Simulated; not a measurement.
## Run report: SiH4OF2, geometry relaxation

- system: SiH4OF2
- method: RKS B3LYP-D4/def2-SVP

The input holds or restrains some coordinates. It belongs to a series of runs on one base structure; here: pulled along the bonds that form and break, towards end B.

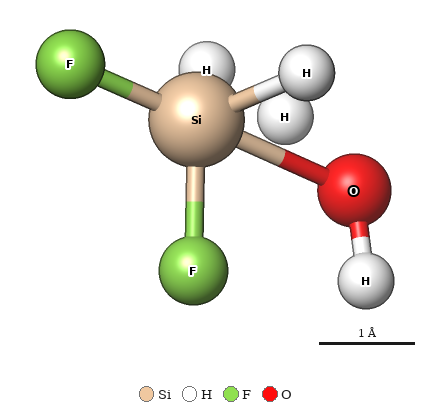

The input geometry (ball-and-stick view, seen at a tilt).

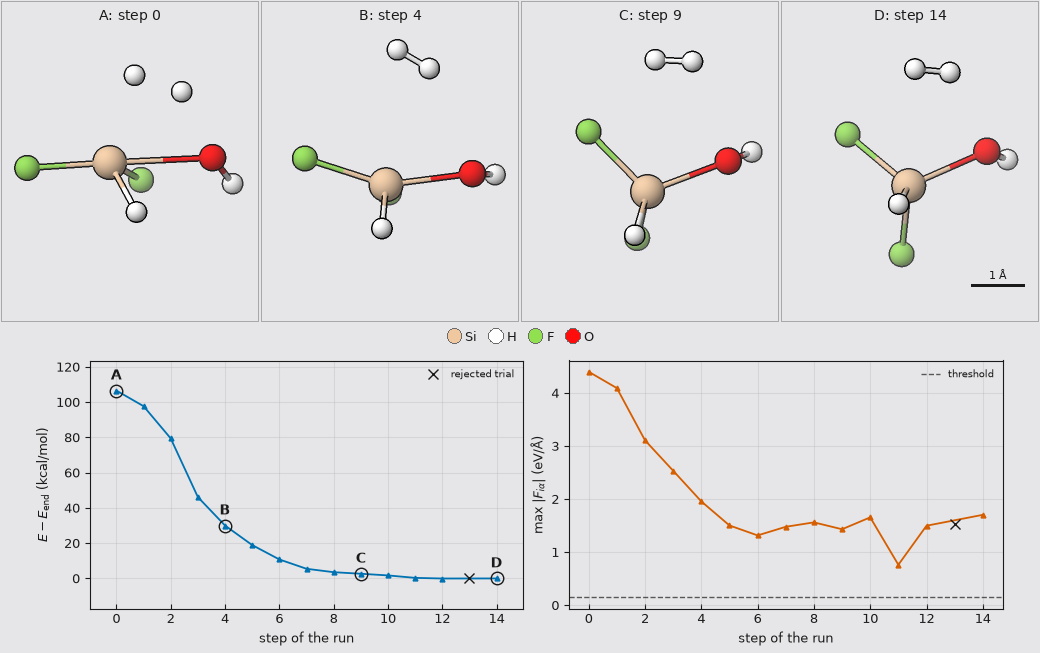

Frames of the restrained relaxation (ball-and-stick view, seen at a tilt) above the curves, on which the letters mark them (the first geometry is step 0 here and step 1 in the log).

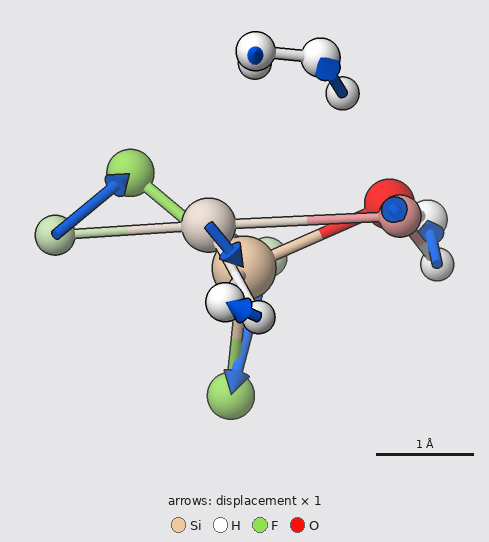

Start (faint) and end (solid) with the displacements as blue arrows, at true length (ball-and-stick view, seen at a tilt). The two geometries are laid on each other by the best rigid fit. The energy falls by 106.6 kcal/mol in 14 geometry steps. Largest force component: 4.4 eV/Å at the start, 1.7 eV/Å at the end. The line search rejected the trial step at point 13 (counted from 0) and went back. F5 moves most after the best rigid fit: 1.51 Å. By element the largest moves are F 1.51 Å, H 0.78 Å, Si 0.61 Å, O 0.53 Å. Distances before and after: Si1–O6 1.980 → 1.661 Å, H2–H8 0.963 → 0.717 Å, O6–H7 1.010 → 0.967 Å, Si1–F5 1.589 → 1.615 Å. New bonds form: H2–H8 (0.96 → 0.72 Å). Among the angles that change: F3–Si1–O6 178.9° → 111.6°, H4–Si1–O6 70.0° → 111.3°, F5–Si1–O6 70.0° → 108.3°. (Atoms are counted from 1 in the order of the input.)

The input and output of the run follow.

## The input
```yaml
crystal:
  periodic: [false, false, false]
  atoms:
    - { symbol: Si, position_ang: [0.0, 0.0, 0.0] }
    - { symbol: H, position_ang: [0.0, 0.0, 1.81] }
    - { symbol: F, position_ang: [1.4994, 0.0, -0.5295] }
    - { symbol: H, position_ang: [-0.6877, 1.1914, -0.4862] }
    - { symbol: F, position_ang: [-0.7489, -1.2974, -0.5295] }
    - { symbol: O, position_ang: [-1.879, 0.0, 0.6243] }
    - { symbol: H, position_ang: [-2.4241, -0.6297, 0.053] }
    - { symbol: H, position_ang: [-0.9605, 0.0, 1.7351] }
basis:
  gaussian: { orbitals: def2-SVP }
hamiltonian:
  xc: b3lyp
  dispersion: d4
relax:
  f_tol: 0.15
  max_steps: 25
  restrain:
    - { distance: [0, 5], at: 1.68, k: 30.0 }
    - { distance: [7, 1], at: 0.66, k: 30.0 }
    - { distance: [0, 1], at: 2.66, k: 30.0 }
    - { distance: [7, 5], at: 2.21, k: 30.0 }
```

Launch command:
```bash
dft run input.yaml --threads 1 --pin off --max-ram 2048MiB --backend cpu --events-out ev --progress --plain --runs-dir out
```

## The program's output
```
The last accepted step is kept in [file] (removed where the run ends without a failure and the disk answers)
Engine: dft, aarch64-unknown-linux-gnu
Functional definition: B3LYP
  parameter a0 = 0.2
  parameter ax = 0.72
  parameter ac = 0.81
  exchange = (1 - a0 - ax)*slater_x + ax*b88_x + a0*exact_x
  correlation = (1 - ac)*vwn_rpa_c + ac*lyp_c
810 factors; integrals over basis functions are off by at most 4.0e-4 eV
mean field evaluation 1: about -15407.0206 eV, gradient 6.7e1 eV
mean field evaluation 2: about -15339.0445 eV, gradient 1.7e2 eV
mean field evaluation 4: about -15414.4645 eV, gradient 1.1e1 eV
mean field evaluation 8: about -15414.7037 eV, gradient 4.4e-1 eV
mean field evaluation 16: about -15414.7040 eV, gradient 2.0e-5 eV
mean field -15414.70398588 eV, -566.4799230195 hartree, gradient 2.0e-5 eV, S^2 0.000000; 0 other end points of the search recorded, 0 dependent functions left out
the calculation of the forces begins
reference -15414.70419471 eV, -566.4799306939 hartree; 22, 22 occupied and 58, 58 virtual orbitals, 810 factors
relax step   1: F+E_penalty+E_count = -15414.90337473 eV  Δ(F+E_penalty+E_count) = +0.000e0 eV  max|allowed force component| = 4.400e0 eV/Å  E_restraint = 22.43050891 eV  max|allowed force component, restraints' pulls added| = 2.434e1 eV/Å  Δτ_max = 0.0000 Å  (26 SCF iters, accepted)
  distance Si 0 - O 5 = 1.9800 Å
  distance H 7 - H 1 = 0.9634 Å
  distance Si 0 - H 1 = 1.8100 Å
  distance H 7 - O 5 = 1.4414 Å
these checks for a lower state are left out or cut short: starts, cluster_reference, orbital_swaps, neighbouring_geometries, increment
810 factors; integrals over basis functions are off by at most 4.0e-4 eV
mean field -15415.08890394 eV, -566.4940684972 hartree, gradient 4.9e-6 eV, S^2 0.000000; 0 other end points of the search recorded, 0 dependent functions left out
[... from here on the field's lines of each further geometry are left out, up to the last ...]
relax step   2: F+E_penalty+E_count = -15415.28693167 eV  Δ(F+E_penalty+E_count) = -3.836e-1 eV  max|allowed force component| = 4.092e0 eV/Å  E_restraint = 9.16331698 eV  max|allowed force component, restraints' pulls added| = 1.491e1 eV/Å  Δτ_max = 0.1949 Å  (35 SCF iters, accepted)
relax step   3: F+E_penalty+E_count = -15416.08013070 eV  Δ(F+E_penalty+E_count) = -7.932e-1 eV  max|allowed force component| = 3.107e0 eV/Å  E_restraint = 1.76890614 eV  max|allowed force component, restraints' pulls added| = 7.666e0 eV/Å  Δτ_max = 0.1949 Å  (33 SCF iters, accepted)
relax step   4: F+E_penalty+E_count = -15417.52361921 eV  Δ(F+E_penalty+E_count) = -1.443e0 eV  max|allowed force component| = 2.535e0 eV/Å  E_restraint = 0.03064859 eV  max|allowed force component, restraints' pulls added| = 1.619e0 eV/Å  Δτ_max = 0.1945 Å  (30 SCF iters, accepted)
relax step   5: F+E_penalty+E_count = -15418.22296239 eV  Δ(F+E_penalty+E_count) = -6.993e-1 eV  max|allowed force component| = 1.957e0 eV/Å  E_restraint = 0.06081959 eV  max|allowed force component, restraints' pulls added| = 9.687e-1 eV/Å  Δτ_max = 0.1950 Å  (27 SCF iters, accepted)
relax step   6: F+E_penalty+E_count = -15418.70351399 eV  Δ(F+E_penalty+E_count) = -4.806e-1 eV  max|allowed force component| = 1.504e0 eV/Å  E_restraint = 0.07350627 eV  max|allowed force component, restraints' pulls added| = 9.733e-1 eV/Å  Δτ_max = 0.2000 Å  (27 SCF iters, accepted)
relax step   7: F+E_penalty+E_count = -15419.05733109 eV  Δ(F+E_penalty+E_count) = -3.538e-1 eV  max|allowed force component| = 1.316e0 eV/Å  E_restraint = 0.07456953 eV  max|allowed force component, restraints' pulls added| = 8.776e-1 eV/Å  Δτ_max = 0.1949 Å  (27 SCF iters, accepted)
relax step   8: F+E_penalty+E_count = -15419.28701359 eV  Δ(F+E_penalty+E_count) = -2.297e-1 eV  max|allowed force component| = 1.479e0 eV/Å  E_restraint = 0.06959616 eV  max|allowed force component, restraints' pulls added| = 5.921e-1 eV/Å  Δτ_max = 0.2000 Å  (26 SCF iters, accepted)
relax step   9: F+E_penalty+E_count = -15419.37080661 eV  Δ(F+E_penalty+E_count) = -8.379e-2 eV  max|allowed force component| = 1.562e0 eV/Å  E_restraint = 0.06657574 eV  max|allowed force component, restraints' pulls added| = 5.266e-1 eV/Å  Δτ_max = 0.1999 Å  (26 SCF iters, accepted)
relax step  10: F+E_penalty+E_count = -15419.40925655 eV  Δ(F+E_penalty+E_count) = -3.845e-2 eV  max|allowed force component| = 1.432e0 eV/Å  E_restraint = 0.08472840 eV  max|allowed force component, restraints' pulls added| = 5.051e-1 eV/Å  Δτ_max = 0.1718 Å  (27 SCF iters, accepted)
relax step  11: F+E_penalty+E_count = -15419.45019000 eV  Δ(F+E_penalty+E_count) = -4.093e-2 eV  max|allowed force component| = 1.656e0 eV/Å  E_restraint = 0.08617334 eV  max|allowed force component, restraints' pulls added| = 6.810e-1 eV/Å  Δτ_max = 0.1948 Å  (26 SCF iters, accepted)
relax step  12: F+E_penalty+E_count = -15419.51037743 eV  Δ(F+E_penalty+E_count) = -6.019e-2 eV  max|allowed force component| = 7.632e-1 eV/Å  E_restraint = 0.10868067 eV  max|allowed force component, restraints' pulls added| = 1.759e0 eV/Å  Δτ_max = 0.1996 Å  (25 SCF iters, accepted)
relax step  13: F+E_penalty+E_count = -15419.52623536 eV  Δ(F+E_penalty+E_count) = -1.586e-2 eV  max|allowed force component| = 1.499e0 eV/Å  E_restraint = 0.06728486 eV  max|allowed force component, restraints' pulls added| = 4.329e-1 eV/Å  Δτ_max = 0.2000 Å  (27 SCF iters, accepted)
relax step  14: F+E_penalty+E_count = -15419.51303042 eV  Δ(F+E_penalty+E_count) = +1.320e-2 eV  max|allowed force component| = 1.532e0 eV/Å  E_restraint = 0.05525744 eV  max|allowed force component, restraints' pulls added| = 3.840e-1 eV/Å  Δτ_max = 0.2000 Å  (27 SCF iters, rejected (line search))
the calculation of the forces begins
reference -15419.32800044 eV, -566.6498524203 hartree; 22, 22 occupied and 58, 58 virtual orbitals, 810 factors
relax step  15: F+E_penalty+E_count = -15419.52440142 eV  Δ(F+E_penalty+E_count) = +1.834e-3 eV  max|allowed force component| = 1.704e0 eV/Å  E_restraint = 0.05575641 eV  max|allowed force component, restraints' pulls added| = 7.071e-2 eV/Å  Δτ_max = 0.1000 Å  (23 SCF iters, accepted)
  distance Si 0 - O 5 = 1.6609 Å
  distance H 7 - H 1 = 0.7168 Å
  distance Si 0 - H 1 = 2.6682 Å
  distance H 7 - O 5 = 2.2174 Å
810 factors; integrals over basis functions are off by at most 5.4e-4 eV
mean field evaluation 128: about -15419.3278 eV, gradient 1.3e-4 eV
mean field -15419.32780029 eV, -566.6498450647 hartree, gradient 5.3e-5 eV, S^2 0.000000; 1 other end points of the search recorded, 0 dependent functions left out
the calculation of the forces begins
reference -15419.32800044 eV, -566.6498524203 hartree; 22, 22 occupied and 58, 58 virtual orbitals, 810 factors
Total energy: -15419.52460158 eV, -566.6570773789 hartree
Atom 0 at    -0.467656    -0.126528    -0.362489 Å, force    -0.470742    -0.190592     0.161143 eV/Å
Atom 1 at     0.088572     0.779559     2.084729 Å, force     1.704132     0.522346     0.083578 eV/Å
Atom 2 at     0.835686    -0.906202     0.176782 Å, force     0.009036     0.004594     0.000562 eV/Å
Atom 3 at    -0.202749     1.308089    -0.457268 Å, force     0.014334     0.029018     0.001360 eV/Å
Atom 4 at    -0.739159    -0.734346    -1.834019 Å, force    -0.027248    -0.013838    -0.050178 eV/Å
Atom 5 at    -1.799007    -0.433985     0.581668 Å, force     0.301595    -0.067489    -0.518654 eV/Å
Atom 6 at    -2.314013    -1.219002     0.349597 Å, force     0.009932     0.046782     0.032788 eV/Å
Atom 7 at    -0.602475     0.596716     2.138200 Å, force    -1.541038    -0.330821     0.289401 eV/Å
Dipole moment:    -0.258234     0.008023     0.042000 e Å
```

## Trajectory as extended XYZ (Å, eV, eV/Å), 13 of the 15 frames kept, from step=1 to step=15
```
8
Properties=species:S:1:pos:R:3:forces:R:3 step=1 energy=-15414.90337
Si    0.0000    0.0000    0.0000   -4.3997   1.8918   0.4469
H     0.0000    0.0000    1.8100    0.7545   0.0759  -0.4511
F     1.4994    0.0000   -0.5295    0.9213  -0.5340   0.5760
H    -0.6877    1.1914   -0.4862    1.6159   1.0462  -0.5810
F    -0.7489   -1.2974   -0.5295    2.6097  -3.6230  -2.4383
O    -1.8790    0.0000    0.6243   -1.2387   0.8643   2.2969
H    -2.4241   -0.6297    0.0530    0.9368   0.9237   1.8610
H    -0.9605    0.0000    1.7351   -1.1998  -0.6450  -1.7104
8
Properties=species:S:1:pos:R:3:forces:R:3 step=2 energy=-15415.28693
Si   -0.0849    0.0189   -0.1355   -4.0919   0.1921   0.7081
H    -0.0317    0.0012    2.0023    0.5930   0.0923   0.1695
F     1.4863   -0.0053   -0.5202   -0.2923  -0.4413   0.9714
H    -0.6823    1.2234   -0.5110    1.0143   2.2632  -1.0500
F    -0.7316   -1.3568   -0.5730    2.4828  -3.4032  -2.3923
O    -1.8983    0.0287    0.5165    0.0335   1.2787   1.5302
H    -2.4309   -0.6389    0.0552    0.1907   0.0948   0.4853
H    -0.8274   -0.0069    1.8429    0.0698  -0.0766  -0.4221
8
Properties=species:S:1:pos:R:3:forces:R:3 step=3 energy=-15416.08013
Si   -0.2018    0.0214   -0.2598   -2.3529  -0.3038   1.0797
H    -0.0230   -0.0022    2.1611    3.1075   0.0280   0.9988
F     1.4461   -0.0109   -0.4870   -1.6578  -0.3490   0.8928
H    -0.6770    1.2775   -0.5394    0.8881   2.8366  -1.3138
F    -0.7012   -1.4300   -0.6219    1.9664  -3.0888  -2.1093
O    -1.9061    0.0661    0.3891    0.7949   1.5552   0.8859
H    -2.4360   -0.6497    0.0434   -0.1815  -0.6696   0.2362
H    -0.7017   -0.0078    1.9917   -2.5647  -0.0085  -0.6703
8
Properties=species:S:1:pos:R:3:forces:R:3 step=5 energy=-15418.22296
Si   -0.4139    0.0370   -0.3314   -0.5226   0.1659  -1.0279
H     0.0687   -0.0181    2.3120    1.9568  -0.0399   0.5960
F     1.2218   -0.0351   -0.2563   -0.5693  -0.1247   0.9687
H    -0.4849    1.4540   -0.8059    0.1940  -0.4342  -0.3697
F    -0.5941   -1.5032   -0.8904    0.2115   0.5150  -0.4390
O    -1.9544    0.0851    0.3341    0.4943   0.1116   0.3123
H    -2.4262   -0.7469    0.1997   -0.0080  -0.2268   0.3089
H    -0.6178   -0.0086    2.1154   -1.7567   0.0333  -0.3493
8
Properties=species:S:1:pos:R:3:forces:R:3 step=6 energy=-15418.70351
Si   -0.4332    0.0556   -0.3734   -0.5463  -0.1807  -1.1555
H     0.0602   -0.0043    2.2637    1.5038  -0.0186   0.3286
F     1.1676   -0.0750   -0.1116   -0.3925   0.0289   0.9733
H    -0.4446    1.4354   -0.9480   -0.0116  -0.5283  -0.2288
F    -0.5946   -1.4278   -1.0757    0.0077   0.7091  -0.2790
O    -1.9259    0.0740    0.3820    0.6886   0.1408   0.1419
H    -2.3681   -0.7831    0.3338   -0.0198  -0.1708   0.1807
H    -0.6621   -0.0105    2.2064   -1.2299   0.0194   0.0388
8
Properties=species:S:1:pos:R:3:forces:R:3 step=7 energy=-15419.05733
Si   -0.4556    0.0618   -0.4070   -0.1063  -0.3785  -0.6573
H     0.0817   -0.0084    2.2129    1.3161  -0.0408   0.2766
F     1.1013   -0.0898    0.0711   -0.7885   0.0679   0.4941
H    -0.4375    1.3961   -1.0433    0.0038  -0.3176  -0.2563
F    -0.5953   -1.3668   -1.2010    0.0450   0.6543  -0.1951
O    -1.9064    0.0684    0.4128    0.5645  -0.0484  -0.0673
H    -2.3436   -0.7962    0.4001    0.0330   0.0206   0.1505
H    -0.6453   -0.0008    2.2316   -1.0675   0.0424   0.2549
8
Properties=species:S:1:pos:R:3:forces:R:3 step=8 energy=-15419.28701
Si   -0.4615    0.0587   -0.4324   -0.3812  -0.1583  -0.7531
H     0.0575    0.0124    2.1967    1.4787  -0.0612   0.2115
F     1.0278   -0.1413    0.1802   -0.4509   0.0319   0.2950
H    -0.4145    1.3495   -1.1423    0.0028  -0.1523  -0.0031
F    -0.6051   -1.2637   -1.3721    0.0517   0.3117  -0.0226
O    -1.8660    0.0446    0.4560    0.5351  -0.0948  -0.3142
H    -2.2831   -0.8290    0.4826   -0.0251   0.0432   0.1145
H    -0.6559    0.0330    2.3086   -1.2112   0.0798   0.4719
8
Properties=species:S:1:pos:R:3:forces:R:3 step=9 energy=-15419.37081
Si   -0.4614    0.0514   -0.4890   -0.7679  -0.5620   0.0528
H     0.0148    0.0587    2.1508    1.5622  -0.1710   0.0686
F     0.9388   -0.2616    0.2544   -0.0197   0.0847  -0.0500
H    -0.3715    1.3646   -1.1345   -0.0142  -0.0123   0.0426
F    -0.6084   -1.1661   -1.5466    0.0799   0.1609  -0.1436
O    -1.8032   -0.0404    0.4836    0.2238   0.0975  -0.6975
H    -2.2489   -0.8955    0.5820    0.1920   0.1447  -0.0500
H    -0.6609    0.1531    2.3766   -1.2561   0.2576   0.7771
8
Properties=species:S:1:pos:R:3:forces:R:3 step=10 energy=-15419.40926
Si   -0.4750   -0.0067   -0.4652   -0.5829  -0.2496  -0.4565
H     0.0670    0.1700    2.1591    1.4324  -0.1234   0.1520
F     0.8978   -0.3831    0.3006   -0.0433  -0.1367  -0.2304
H    -0.3606    1.3509   -1.0090    0.0185   0.0058   0.0891
F    -0.6008   -1.0757   -1.6925    0.0537   0.3061   0.5051
O    -1.8249   -0.1118    0.4903    0.2825  -0.1253  -0.7145
H    -2.2809   -0.9612    0.5582    0.0595   0.0184   0.0108
H    -0.6233    0.2819    2.3357   -1.2205   0.3048   0.6444
8
Properties=species:S:1:pos:R:3:forces:R:3 step=11 energy=-15419.45019
Si   -0.4723   -0.0523   -0.4518   -0.4205  -0.0972  -0.3650
H     0.0615    0.3407    2.1514    1.6564  -0.0738   0.0399
F     0.8894   -0.5727    0.2568   -0.2286  -0.0449  -0.2155
H    -0.3113    1.3656   -0.8383    0.0007  -0.2356   0.1168
F    -0.6498   -0.9722   -1.7912    0.0654   0.3095   0.6012
O    -1.8083   -0.2141    0.5170    0.2348  -0.2363  -0.7325
H    -2.2784   -1.0601    0.5163    0.0725   0.0772  -0.0039
H    -0.6315    0.4293    2.3171   -1.3807   0.3010   0.5589
8
Properties=species:S:1:pos:R:3:forces:R:3 step=13 energy=-15419.52623
Si   -0.4669   -0.1261   -0.3715   -0.6173   0.1403  -0.1311
H     0.0951    0.6828    2.1090    1.4986   0.2154   0.1887
F     0.8373   -0.8813    0.1941    0.0257  -0.0925  -0.0115
H    -0.2086    1.3181   -0.4976   -0.0188  -0.1613   0.0885
F    -0.7257   -0.7306   -1.8531    0.0470  -0.0407   0.1881
O    -1.8113   -0.4083    0.5615    0.4992   0.1445  -0.4866
H    -2.2947   -1.2259    0.4130   -0.1240  -0.1958  -0.0436
H    -0.6258    0.6357    2.1218   -1.3104  -0.0100   0.2076
8
Properties=species:S:1:pos:R:3:forces:R:3 step=14 energy=-15419.51303 accepted=F
Si   -0.4613   -0.1247   -0.3710   -0.3968  -0.5622   0.3041
H     0.0400    0.8666    2.0528    1.5322   0.9379  -0.0751
F     0.8431   -0.9089    0.1717   -0.0898   0.1157  -0.0724
H    -0.2010    1.3039   -0.4598    0.0528   0.1669  -0.0447
F    -0.7344   -0.7471   -1.8372   -0.0408   0.0572  -0.0262
O    -1.7791   -0.4391    0.5897    0.0888  -0.2166  -0.5769
H    -2.3451   -1.1896    0.3436    0.2140   0.2273   0.0537
H    -0.5629    0.5032    2.1874   -1.3603  -0.7263   0.4375
8
Properties=species:S:1:pos:R:3:forces:R:3 step=15 energy=-15419.52440
Si   -0.4677   -0.1265   -0.3625   -0.4707  -0.1906   0.1611
H     0.0886    0.7796    2.0847    1.7041   0.5223   0.0836
F     0.8357   -0.9062    0.1768    0.0090   0.0046   0.0006
H    -0.2027    1.3081   -0.4573    0.0143   0.0290   0.0014
F    -0.7392   -0.7343   -1.8340   -0.0272  -0.0138  -0.0502
O    -1.7990   -0.4340    0.5817    0.3016  -0.0675  -0.5187
H    -2.3140   -1.2190    0.3496    0.0099   0.0468   0.0328
H    -0.6025    0.5967    2.1382   -1.5410  -0.3308   0.2894
```

## Key numbers

| quantity | value |
| --- | --- |
| outcome | converged under the restraints of the input |
| total energy | −15419.5246 eV |
| mean-field energy | −15419.3280 eV |
| largest force (length of the vector) at the end, held atoms and coordinates included | 1.784 eV/Å |
| hardware | 1 thread of Arm Neoverse V1, 24 GiB of memory available, shared host |
| wall time | 43 s |
| peak memory | 0.15 GiB |
